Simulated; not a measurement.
# Mo3Ru2: what a guessed cell relaxes into, part 3 of 3

The task: take a trial cell of Mo3Ru2 to zero force and stress.

DFT PBE, scalar-relativistic, plane waves, PAW. The steps go on from the part before.

### 4 Spin check on a coarse mesh

Input file input.yaml:

```yaml
crystal:
  lattice:
    - [2.754124998, 0.0, 0.0]
    - [-1.377062499, 2.3851422134, 0.0]
    - [0.0, 0.0, 23.0228177528]
  atoms:
    - { symbol: Mo, position: [0.3333333333, 0.6666666667, 0.903198136], spin: 1.0 }
    - { symbol: Mo, position: [0.3333333333, 0.6666666667, 0.096801864], spin: 1.0 }
    - { symbol: Mo, position: [0.3333333333, 0.6666666667, 0.3111172766], spin: 1.0 }
    - { symbol: Mo, position: [0.3333333333, 0.6666666667, 0.6888827234], spin: 1.0 }
    - { symbol: Mo, position: [0.6666666667, 0.3333333333, 0.2042160238], spin: 1.0 }
    - { symbol: Mo, position: [0.6666666667, 0.3333333333, 0.7957839762], spin: 1.0 }
    - { symbol: Ru, position: [0.3333333333, 0.6666666667, 0.5], spin: 1.0 }
    - { symbol: Ru, position: [0.6666666667, 0.3333333333, 0.0], spin: 1.0 }
    - { symbol: Ru, position: [0.6666666667, 0.3333333333, 0.4063549959], spin: 1.0 }
    - { symbol: Ru, position: [0.6666666667, 0.3333333333, 0.5936450041], spin: 1.0 }
basis:
  ecutwfc: 420
kpoints:
  mp_grid: { grid: [6, 6, 1] }
hamiltonian:
  xc: pbe
scf:
  occupations: { method: gaussian, width: 0.1 }
  lower_state_search: "off"
output:
  forces: true
  stress: true
  eigenvalues: true
  populations: true
magnetization:
  spin_polarized: true
```

The run is started by

```sh
$ dft run input.yaml --threads 4 --pin off --max-ram 8192MiB --backend cpu --events-out ev --progress --plain --runs-dir out
```

Standard output, shortened:

```text
[...]
SCF converged after 19 iterations
Magnetization: -0.0000 μB (74.0000 up, 74.0000 down)
Absolute magnetization: 0.0000 μB (∫|ρ↑−ρ↓|, with the PAW one-centre terms)
Spin contamination: 0.0000 ħ² per cell (⟨S²⟩ above its minimum at these occupations)
[...]
Free energy (F): -53248.800005 eV
[...]
E sigma→0 (E₀):  -53248.782348 eV
Entropy (-TS):   -0.035315 eV (-3.531 meV/atom)
Fermi energy:    21.222147 eV
[...]
--- Löwdin populations: 10 sites ---
  site symbol       q [e]    m [muB]
     0     Mo     13.9239    -0.0000
     1     Mo     13.9239    -0.0000
     2     Mo     13.9092     0.0000
     3     Mo     13.9092     0.0000
     4     Mo     13.9242    -0.0000
     5     Mo     13.9242    -0.0000
     6     Ru     15.9359     0.0000
     7     Ru     15.9482     0.0000
     8     Ru     15.9217    -0.0000
     9     Ru     15.9217    -0.0000
  spilling = 0.005122 (of n_electrons = 148.000000)
```

Wall time 17 s (4 threads of Arm Neoverse N1, shared host); peak memory 0.65 GiB.

By site:

| atom | Löwdin electrons |
| --- | --- |
| Mo1 | 13.92 |
| Mo2 | 13.92 |
| Mo3 | 13.91 |
| Mo4 | 13.91 |
| Mo5 | 13.92 |
| Mo6 | 13.92 |
| Ru7 | 15.94 |
| Ru8 | 15.95 |
| Ru9 | 15.92 |
| Ru10 | 15.92 |

The Löwdin counts miss 0.76 of the 148 electrons, which the atomic orbitals do not span, so they are no charges.

The same cell is solved with trial moments on Mo and Ru. The largest site moment that stays is 0.00 μB and the cell's total 0.00 μB. The workflow keeps spin only above 0.25 μB on a site, so the next run goes without spin.

### 5 Final relaxation

The end of the coarse run is made exact in the group found at a tolerance of 0.06 Å and reduced to its primitive cell.

Input file input.yaml:

```yaml
crystal:
  lattice:
    - [2.754124998, 0.0, 0.0]
    - [-1.377062499, 2.3851422134, 0.0]
    - [0.0, 0.0, 23.0228177528]
  atoms:
    - { symbol: Mo, position: [0.3333333333, 0.6666666667, 0.903198136] }
    - { symbol: Mo, position: [0.3333333333, 0.6666666667, 0.096801864] }
    - { symbol: Mo, position: [0.3333333333, 0.6666666667, 0.3111172766] }
    - { symbol: Mo, position: [0.3333333333, 0.6666666667, 0.6888827234] }
    - { symbol: Mo, position: [0.6666666667, 0.3333333333, 0.2042160238] }
    - { symbol: Mo, position: [0.6666666667, 0.3333333333, 0.7957839762] }
    - { symbol: Ru, position: [0.3333333333, 0.6666666667, 0.5] }
    - { symbol: Ru, position: [0.6666666667, 0.3333333333, 0.0] }
    - { symbol: Ru, position: [0.6666666667, 0.3333333333, 0.4063549959] }
    - { symbol: Ru, position: [0.6666666667, 0.3333333333, 0.5936450041] }
basis:
  ecutwfc: 420
kpoints:
  mp_grid: { grid: [18, 18, 2] }
hamiltonian:
  xc: pbe
scf:
  occupations: { method: gaussian, width: 0.1 }
output:
  forces: true
  stress: true
  eigenvalues: true
relax:
  adjacent_minimum: "off"
  f_tol: 0.01
  max_steps: 80
  cell: { stress_tol: 0.05 }
```

The run is started by

```sh
$ dft run input.yaml --threads 4 --pin off --max-ram 8192MiB --backend cpu --events-out ev --progress --plain --runs-dir out
```

Standard output:

```text
Warning: RAYON_NUM_THREADS=4 ignored (pool sized by the plan → 4); use --threads N
[... 9 set-up lines as earlier in the session ...]
Crystal: 10 atoms, lattice volume = 151.236 Å³
Basis set: ecut = 420 eV, 2963 PW (Γ), exchange–correlation on 40×40×320 points (8 copies of the dense FFT grid, shifted against one another)
Bands: 89, of which v1, the nominal top of the filled ones, is band 74 counted from 1 (73 counted from 0)
[... 1 set-up line as earlier in the session ...]
Space group: P-6m2 (ITA 187), of the structure as read, at distance tolerance 5.3e-5 Å
k-points: 74 of 648 (time reversal used)
[... 8 set-up lines as earlier in the session ...]
SCF iter   1: F=—  HF=-53249.036535 eV  |F-HF|=—  |Δ(HF+E_count)|=         —  Δρ=1.64e-2  dr2=9.19e0  ethr=1.77e-3  ⟨swp⟩=4.9  Hψ=20287  notcnv=0
preconditioner: auto → Kerker (q_TF=auto, 2.718 Å⁻¹)  [metal: Δε(μ)=0.003 eV  Ē_g=4.243 eV  σ=0.100 eV  W_gap=0.01  n_scr=48 (ndim 8)  ℏωp=24.9 eV  f_vac=0.000  D(μ)=11.05/eV (n_scr^D=140)]
SCF iter   2: F=—  HF=-53248.985161 eV  |F-HF|=—  |Δ(HF+E_count)|=   5.14e-2  Δρ=8.44e-3  dr2=3.00e0  ethr=1.77e-3  ⟨swp⟩=1.0  Hψ=7622  notcnv=0
SCF iter   3: F=—  HF=-53248.958103 eV  |F-HF|=—  |Δ(HF+E_count)|=   2.71e-2  Δρ=1.27e-3  dr2=1.13e-1  ethr=1.77e-3  ⟨swp⟩=1.0  Hψ=6143  notcnv=0
SCF iter   4: F=—  HF=-53248.956520 eV  |F-HF|=—  |Δ(HF+E_count)|=   1.58e-3  Δρ=3.17e-4  dr2=4.97e-4  ethr=7.62e-5  ⟨swp⟩=1.0  Hψ=6143  notcnv=0  defer=1
SCF iter   5: F=—  HF=-53248.956525 eV  |F-HF|=—  |Δ(HF+E_count)|=   4.65e-6  Δρ=9.02e-5  dr2=2.12e-4  ethr=3.36e-7  ⟨swp⟩=2.1  Hψ=10902  notcnv=0  defer=1
SCF iter   6: F=—  HF=-53248.956522 eV  |F-HF|=—  |Δ(HF+E_count)|=   3.00e-6  Δρ=2.36e-5  dr2=1.60e-6  ethr=1.43e-7  ⟨swp⟩=1.0  Hψ=6143  notcnv=0  defer=1
SCF iter   7: F=—  HF=-53248.956586 eV  |F-HF|=—  |Δ(HF+E_count)|=   6.40e-5  Δρ=6.57e-6  dr2=6.55e-8  ethr=6.76e-11  ⟨swp⟩=7.9  Hψ=26925  notcnv=0
SCF iter   8: F=-53248.956586 eV  HF=-53248.956586 eV  |F-HF|=3.59e-9  |Δ(HF+E_count)|=   7.67e-9  Δρ=1.38e-6  dr2=5.28e-9  ethr=4.43e-11  ⟨swp⟩=2.0  Hψ=19797  notcnv=0
SCF 1 converged in 8 iterations: F = -53248.956586 eV  dr2 = 5.28e-9
relax step   1: F+E_penalty+E_count = -53248.95658564 eV  Δ(F+E_penalty+E_count) = +0.000e0 eV  max|allowed force component| = 5.334e-2 eV/Å  Δτ_max = 0.0000 Å  P = -0.235 GPa  Ω = 151.236 Å³  (8 SCF iters, dr2 threshold 1.00e-7 eV, accepted)
[... 14 lines left out ...]
relax step   2: F+E_penalty+E_count = -53248.95704213 eV  Δ(F+E_penalty+E_count) = -4.565e-4 eV  max|allowed force component| = 7.330e-2 eV/Å  Δτ_max = 0.0079 Å  P = +0.463 GPa  Ω = 150.836 Å³  energy of the carried Pulay correction = +1.310e-4 eV  (6 SCF iters, dr2 threshold 1.00e-6 eV, accepted)
[... 11 lines left out ...]
relax step   3: F+E_penalty+E_count = -53248.96055120 eV  Δ(F+E_penalty+E_count) = -3.509e-3 eV  max|allowed force component| = 1.591e-2 eV/Å  Δτ_max = 0.0072 Å  P = -0.066 GPa  Ω = 151.147 Å³  energy of the carried Pulay correction = +2.919e-5 eV  (6 SCF iters, dr2 threshold 1.00e-6 eV, accepted)
[... 11 lines left out ...]
relax step   4: F+E_penalty+E_count = -53248.96060465 eV  Δ(F+E_penalty+E_count) = -5.345e-5 eV  max|allowed force component| = 4.328e-3 eV/Å  Δτ_max = 0.0016 Å  P = +0.008 GPa  Ω = 151.098 Å³  energy of the carried Pulay correction = +4.530e-5 eV  (6 SCF iters, dr2 threshold 1.94e-8 eV, accepted)
[... 16 lines left out ...]
relax step   5: F+E_penalty+E_count = -53248.96055137 eV  Δ(F+E_penalty+E_count) = +5.328e-5 eV  max|allowed force component| = 4.310e-3 eV/Å  Δτ_max = 0.0000 Å  P = +0.008 GPa  Ω = 151.098 Å³  stress off target by 1.52e-2 GPa  SCF on the basis re-selected at this cell (its energy is not comparable with the rows above)  (8 SCF iters)
basis re-selected at this cell: Δ(F+E_penalty+E_count) = +5.328e-5 eV, ΔP = +0.000 GPa vs the last step (what re-selecting the basis moved, of the pressure what is left beyond the Pulay correction that the steps carried, after the strain that the cell walked since its last selection, with what the two solves' SCF thresholds leave and, on support functions, any second-order correction that the steps lacked; it is no measure of the basis error at this ecutwfc). This SCF's stress stands 1.52e-2 GPa from its target on what of the cell is left free (relax.cell.stress_tol is 5.00e-2 GPa) and its largest allowed force component is 4.31e-3 eV/Å (relax.f_tol is 1.00e-2 eV/Å): within both
SCF converged after 8 iterations
Free energy (F): -53248.960551 eV
Harris-Foulkes:  -53248.960551 eV  (|F-HF|=0.00e0)
Internal energy: -53248.908633 eV  (E = F + TS)
E sigma→0 (E₀):  -53248.934592 eV
Entropy (-TS):   -0.051918 eV (-5.192 meV/atom)
Fermi energy:    21.187499 eV
--- Per-component energies (eV) ---
  E_band       = -627.544244
  E_kinetic    = 4702.458742
  E_local      = -12118.540219  (includes V_loc(G=0)·N_el)
  E_nonlocal   = 2230.924639
  E_hartree    = 4319.349433
  E_xc         = -1862.167821
  E_vxc        = -2329.684970  (∫ρ·V_xc dr)
  E_paw        = -33051.122809  (= ΣΔE_a)
  E_vpaw       = -1751.400832  (= ΣTr[D̂ρ^β])
  E_aug_tail   = -0.000473  (compensation charges beyond the density's cutoff)
  E_ewald      = -17469.810125
  E_smearing   = -0.051918  (= −TS)
  E_closure    = 0.000000  (closes the sum)
  Σ components = -53248.960551   (vs F -53248.960551, Δ=0.00e0)
--- Forces (eV/Å), atoms counted from 1 ---
  atom   1  Mo     0.00000000     0.00000000     0.00431000
  atom   2  Mo    -0.00000000     0.00000000    -0.00431000
  atom   3  Mo    -0.00000000     0.00000000     0.00100813
  atom   4  Mo     0.00000000     0.00000000    -0.00100813
  atom   5  Mo    -0.00000000    -0.00000000     0.00335951
  atom   6  Mo    -0.00000000    -0.00000000    -0.00335951
  atom   7  Ru    -0.00000000     0.00000000     0.00000000
  atom   8  Ru    -0.00000000     0.00000000     0.00000000
  atom   9  Ru    -0.00000000    -0.00000000     0.00094451
  atom  10  Ru    -0.00000000    -0.00000000    -0.00094451
  max |Σ_I F_I| component: 3.12e-17 eV/Å
--- Stress (GPa, compression-positive) ---
        0.015230       0.000000       0.000000
       -0.000000       0.015230       0.000000
        0.000000       0.000000      -0.005808
  P = ⅓ Tr σ = 0.0082 GPa (0.082 kbar)
--- Band table (eV; the first three rows and the last of 74) ---
  k-point 0: bands = ["-51.7275", "-51.5262", "-51.5044", "-51.3307", "-39.6550", "-39.6547", "-39.5711", "-39.5699", "-39.5175", "-39.5174", "-22.0034", "-21.5566", "-21.3699", "-21.3699", "-21.3408", "-21.2479", "-21.1732", "-21.1732", "-21.1557", "-21.1557", "-21.0005", "-21.0005", "-14.0684", "-14.0584", "-13.6841", "-13.6636", "-13.3469", "-13.3380", "-13.0098", "-13.0098", "-13.0097", "-13.0097", "-12.9513", "-12.9513", "-12.9508", "-12.9508", "-12.9110", "-12.9110", "-12.9110", "-12.9110", "13.8797", "14.3608", "14.5957", "15.3845", "15.4104", "15.5925", "16.0631", "16.0638", "16.3646", "16.4505", "18.6872", "18.6872", "18.8129", "18.8129", "18.8739", "19.0996", "19.2156", "19.2156", "19.2383", "19.2383", "19.3209", "19.4063", "19.5444", "19.7266", "19.8153", "20.0316", "20.0316", "20.0618", "20.0618", "20.3635", "20.3635", "20.6130", "20.6130", "20.7264", "20.7264", "20.8878", "20.8878", "20.8997", "20.8997", "21.1357", "21.6436", "21.6616", "21.6616", "21.7268", "21.7268", "22.3334", "22.3334", "22.4792", "23.1681"]
[... 3 lines left out ...]
--- Relaxed structure (4 steps of the walk, 4 accepted, 1 SCFs on fresh bases) ---
  F+E_penalty+E_count = -53248.96055137 eV   max|allowed force component| = 4.310e-3 eV/Å   (the final SCF, on the basis selected at the relaxed cell)
  cell:  # Å, volume = 151.0977 Å³
    - [2.758622761871655, -3.185825449297386e-33, 0.0]
    - [-1.3793113809358275, 2.389037391238843, 0.0]
    - [0.0, 0.0, 22.926760452099053]
  atoms:
    - { symbol: Mo, position: [0.3333333333333333, 0.6666666666666667, 0.9032864148095273] }
    - { symbol: Mo, position: [0.3333333333333333, 0.6666666666666667, 0.09671358519047282] }
    - { symbol: Mo, position: [0.3333333333333333, 0.6666666666666667, 0.3112335774357054] }
    - { symbol: Mo, position: [0.3333333333333333, 0.6666666666666667, 0.6887664225642947] }
    - { symbol: Mo, position: [0.6666666666666667, 0.33333333333333337, 0.2041141516223328] }
    - { symbol: Mo, position: [0.6666666666666667, 0.33333333333333337, 0.7958858483776673] }
    - { symbol: Ru, position: [0.3333333333333333, 0.6666666666666667, 0.5] }
    - { symbol: Ru, position: [0.6666666666666667, 0.33333333333333337, -4.238325498269129e-21] }
    - { symbol: Ru, position: [0.6666666666666667, 0.33333333333333337, 0.4064737667108052] }
    - { symbol: Ru, position: [0.6666666666666667, 0.33333333333333337, 0.593526233289195] }
```

It took 3.9 min on 4 threads of Arm Neoverse N1, shared host; peak memory 1.1 GiB.

Step by step:

```
step  energy from step 1 (eV/cell)  largest force component (eV/Å)  pressure (GPa)  volume (Å³)
   1                        0.0000                          0.0533           -0.23       151.24
   2                       -0.0005                          0.0733            0.46       150.84
   3                       -0.0040                          0.0159           -0.07       151.15
   4                       -0.0040                          0.0043            0.01       151.10
   5                       -0.0040                          0.0043            0.01       151.10
```

Step 1 is the start. Step 5 repeats the geometry before it on a plane-wave basis chosen anew for that cell, so its energy need not be comparable with the rows above.

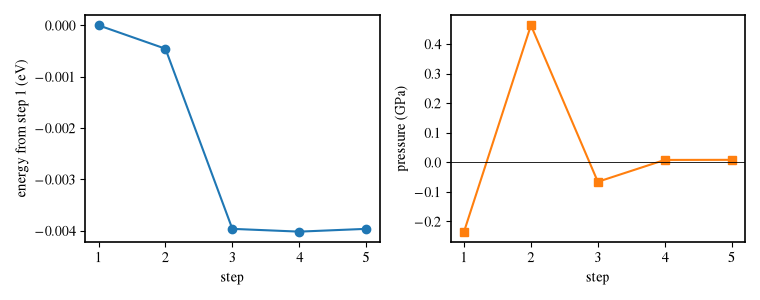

Energy and pressure along the relaxation.

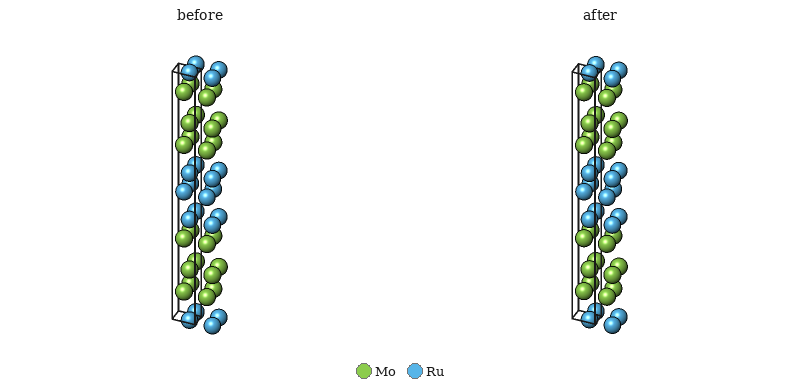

The structure before (left) and after (right) the relaxation, drawn at the same scale.

|  | before | after | change |
| --- | --- | --- | --- |
| a (Å) | 2.754 | 2.759 | +0.2 % |
| b (Å) | 2.754 | 2.759 | +0.2 % |
| c (Å) | 23.023 | 22.927 | -0.4 % |
| volume (Å³/atom) | 15.12 | 15.11 | -0.1 % |
| shortest distance (Å) | 2.679 | 2.671 | -0.3 % |
| space group (0.01 Å) | P-6m2 | P-6m2 | same |

Forces and stress were held to the start's 12 operations: a distortion of lower symmetry was not tested.

### 6 What came out

This closing draws on all 3 parts. Changes of volume or cell count from the first structure of part 1.

```
                              quantity                                                                        value
symmetry at the end (tolerance 0.05 Å)                                                  space group P-6m2 (No. 187)
                     conventional cell  a = 2.759 Å, b = 2.759 Å, c = 22.927 Å, α = 90.00°, β = 90.00°, γ = 120.00°
                                volume                                                                15.11 Å³/atom
              energy over the elements                                                                +0.20 eV/atom
                       gap on the mesh                                                                 none (metal)
```

In words: The space group P-6m2 (No. 187) is kept, and the volume per atom shrinks by 6.4 % from the first guess. The formation energy is positive, so the separate elements lie lower. No finished test with a distortion of lower symmetry is shown, so the end may be a saddle point. Other magnetic orders were not searched.
